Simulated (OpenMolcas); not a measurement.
Multiconfigurational calculation for Nb³⁺ complex

- system: Nb³⁺ with 6 ligands (Cl; octahedron, 2.55 Å), neutralised by 6 outer point charges of +0.5 e, whose field is part of the energies.
- method: state-averaged SS-CASPT2, IPEA shift 0.25, imaginary shift 0.2 hartree, closed shells 4s 4p of the metal and the valence shells of the ligands correlated, active space 2 electrons in the shell 4d, basis ANO-RCC-VDZP on the metal and ANO-RCC-VDZP on the ligands, DKH2 scalar Hamiltonian, spin-orbit coupling by RASSI with atomic mean-field integrals (OpenMolcas)

Input file:
```
&GATEWAY
Coord
7

Nb 0.0 0.0 0.0
Cl 2.550000 0.000000 0.000000
Cl 0.000000 2.550000 0.000000
Cl -2.550000 0.000000 0.000000
Cl 0.000000 -2.550000 0.000000
Cl 0.000000 0.000000 2.550000
Cl 0.000000 0.000000 -2.550000
Basis=Nb.ANO-RCC-VDZP,Cl.ANO-RCC-VDZP
Group=XYZ
NoMove
AngMom=0.0 0.0 0.0
AMFI
RICD
XField
3 Angstrom 0
4.950000 0.000000 0.000000 0.500000
0.000000 4.950000 0.000000 0.500000
0.000000 0.000000 4.950000 0.500000
&SEWARD
&RASSCF
FileOrb=start.orb
Symmetry=1
Spin=3
nActEl=2 0 0
Inactive=36 36
Ras2=5 0
CIRoot=10 10 1
SDav=10
CIMx=300
Iter=150 100
PrWF=0.3
OrbListing=Nothing
MaxOrb=0
LevShft=1.0
>>> COPY $Project.JobIph JOB001
&RASSCF
FileOrb=start.orb
Symmetry=1
Spin=1
nActEl=2 0 0
Inactive=36 36
Ras2=5 0
CIRoot=15 15 1
SDav=15
CIMx=300
Iter=150 100
PrWF=0.3
OrbListing=Nothing
MaxOrb=0
LevShft=1.0
>>> COPY $Project.JobIph JOB002
&RASSI
NrOfJobIphs=2 10 15
1 2 3 4 5 6 7 8 9 10
1 2 3 4 5 6 7 8 9 10 11 12 13 14 15
IphNames
JOB001
JOB002
EJob
SpinOrbit
DIPRint=1.0
SOCoupling=1000.0
Subsets=2
Property=9
'ANGMOM' 1 'ANGMOM' 2 'ANGMOM' 3 'MLTPL  1' 1 'MLTPL  1' 2 'MLTPL  1' 3
'AMFI' 1 'AMFI' 2 'AMFI' 3
SOProperty=3
'ANGMOM' 1 'ANGMOM' 2 'ANGMOM' 3
>>> COPY JOB001 $Project.JobIph
&CASPT2
Multistate=10 1 2 3 4 5 6 7 8 9 10
NoMult
Frozen=23 21
IPEA=0.25
Imaginary=0.2
MaxIter=60
WThr=0.0 0.3 0.05
PrWF=0.5
NoMix
>>> COPY JOB002 $Project.JobIph
&CASPT2
Multistate=15 1 2 3 4 5 6 7 8 9 10 11 12 13 14 15
NoMult
Frozen=23 21
IPEA=0.25
Imaginary=0.2
MaxIter=60
WThr=0.0 0.3 0.05
PrWF=0.5
NoMix
```

The file start.orb holds starting orbitals from an earlier step. A driver script formed the levels outside the program, from RASSI's spin-orbit matrix and the CASPT2 energies (for multi-state variants, the effective Hamiltonian), averaged over the components of each term or state. The log and the time are those of the CASPT2 step.

Hardware: 1 thread of Arm Neoverse V1, 24 GiB of memory available, shared host.

Command:
```bash
OMP_NUM_THREADS=1 MOLCAS_MEM=2457 MOLCAS_PROJECT=a pymolcas a.inp > a.log  # once for each step of the input, in one work folder
```

Output (extracts):
```
--- CASPT2 ---
Orbital specifications:
      -----------------------

      Symmetry species                           1   2
                                                ag  au
      Frozen orbitals                           23  21
      Inactive orbitals                         13  15
      Active orbitals                            5   0
      Secondary orbitals                        34  40
      Deleted orbitals                           0   0
      Number of basis functions                 75  76
Type of calculation                        SS-CASPT2
      Fock operator                              state-specific
      IPEA shift                                 0.25
      Real shift                                 0.00
      Imaginary shift                            0.20
      The input orbitals will be transformed to quasi-canonical
Reference energy:       -6583.6691190966
      E2 (Non-variational):      -1.2024852089
      Shift correction:          -0.0086288343
      E2 (Variational):          -1.2111140432
      Total energy:           -6584.8802331398
      Residual norm:              0.0000003410
      Reference weight:           0.67364
      Contributions to the CASPT2 correlation energy
      Active & Virtual Only:         -0.0044279707
      One Inactive Excited:          -0.1005145914
      Two Inactive Excited:          -1.0975426468
Reference energy:       -6583.6691190965
      E2 (Non-variational):      -1.2018672731
      Shift correction:          -0.0086058190
      E2 (Variational):          -1.2104730922
      Total energy:           -6584.8795921887
      Residual norm:              0.0000003191
      Reference weight:           0.67389
      Contributions to the CASPT2 correlation energy
      Active & Virtual Only:         -0.0044259534
      One Inactive Excited:          -0.0999030591
      Two Inactive Excited:          -1.0975382607
::    CASPT2 Root  1     Total energy:  -6584.88023314
::    CASPT2 Root  2     Total energy:  -6584.87959219
::    CASPT2 Root  3     Total energy:  -6584.87958648
::    CASPT2 Root  4     Total energy:  -6584.81130993
::    CASPT2 Root  5     Total energy:  -6584.81127852
::    CASPT2 Root  6     Total energy:  -6584.81126234
::    CASPT2 Root  7     Total energy:  -6584.78382270
::    CASPT2 Root  8     Total energy:  -6584.78382286
::    CASPT2 Root  9     Total energy:  -6584.78367523
::    CASPT2 Root 10     Total energy:  -6584.73708578
--- CASPT2 ---
Orbital specifications:
      -----------------------

      Symmetry species                           1   2
                                                ag  au
      Frozen orbitals                           23  21
      Inactive orbitals                         13  15
      Active orbitals                            5   0
      Secondary orbitals                        34  40
      Deleted orbitals                           0   0
      Number of basis functions                 75  76
Type of calculation                        SS-CASPT2
      Fock operator                              state-specific
      IPEA shift                                 0.25
      Real shift                                 0.00
      Imaginary shift                            0.20
      The input orbitals will be transformed to quasi-canonical
Reference energy:       -6583.6259749599
      E2 (Non-variational):      -1.2133547925
      Shift correction:          -0.0088269063
      E2 (Variational):          -1.2221816988
      Total energy:           -6584.8481566587
      Residual norm:              0.0000001590
      Reference weight:           0.67081
      Contributions to the CASPT2 correlation energy
      Active & Virtual Only:         -0.0088645500
      One Inactive Excited:          -0.1028300310
      Two Inactive Excited:          -1.1016602115
Reference energy:       -6583.6259749599
      E2 (Non-variational):      -1.2132882938
      Shift correction:          -0.0088569956
      E2 (Variational):          -1.2221452894
      Total energy:           -6584.8481202493
      Residual norm:              0.0000001531
      Reference weight:           0.67076
      Contributions to the CASPT2 correlation energy
      Active & Virtual Only:         -0.0089212098
      One Inactive Excited:          -0.1026756003
      Two Inactive Excited:          -1.1016914837
::    CASPT2 Root  1     Total energy:  -6584.84815666
::    CASPT2 Root  2     Total energy:  -6584.84812025
::    CASPT2 Root  3     Total energy:  -6584.84800312
::    CASPT2 Root  4     Total energy:  -6584.84619070
::    CASPT2 Root  5     Total energy:  -6584.84639355
::    CASPT2 Root  6     Total energy:  -6584.80654132
::    CASPT2 Root  7     Total energy:  -6584.77712516
::    CASPT2 Root  8     Total energy:  -6584.77711992
::    CASPT2 Root  9     Total energy:  -6584.77713186
::    CASPT2 Root 10     Total energy:  -6584.76849024
::    CASPT2 Root 11     Total energy:  -6584.76851893
::    CASPT2 Root 12     Total energy:  -6584.76853246
::    CASPT2 Root 13     Total energy:  -6584.70584632
::    CASPT2 Root 14     Total energy:  -6584.70567444
::    CASPT2 Root 15     Total energy:  -6584.66727526
```

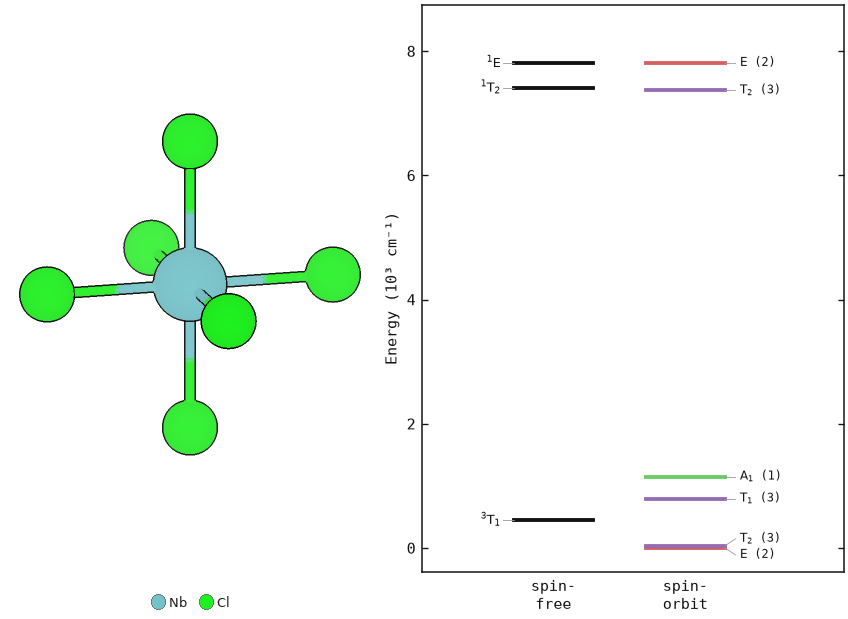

Nb³⁺ (4d²) with 6 ligands, Cl⁻, at 2.55 Å (arrangement: octahedron, Oh), neutralised by outer point charges of +0.5 e, and its levels. Labels give the representation in O, Td, D4 or D3 as the site allows (double group for half-integer spin) where it could be assigned and, in brackets, the degeneracy; spin-free states, where drawn, share the zero of the spin-orbit levels. The ground level is E, doubly degenerate, 100 % from states of spin multiplicity 3. Its principal g values are all close to zero. The next level lies at 33 cm⁻¹ (T₂). The lowest spin-free state is ³T₁.

Summary:

| quantity | value |
| --- | --- |
| outcome | converged |
| energy of the lowest spin-free term | −6584.87980 hartree |
| energy of the lowest spin-orbit level | −6584.88187 hartree |
| CASPT2 correlation energy | −1.2107 hartree |
| largest spread among components of a term | 141.9 cm⁻¹ |
| lowest reference weight | 0.667 |
| wall time | 63 s |
| peak memory | 0.38 GiB |

Remarks:

The components of ³T1, which symmetry makes degenerate, are split by 142 cm⁻¹ in CASPT2. This is an artefact; the levels of such states rest on averages and are uncertain by about as much. Limits: distances are set from ionic radii, not optimised.
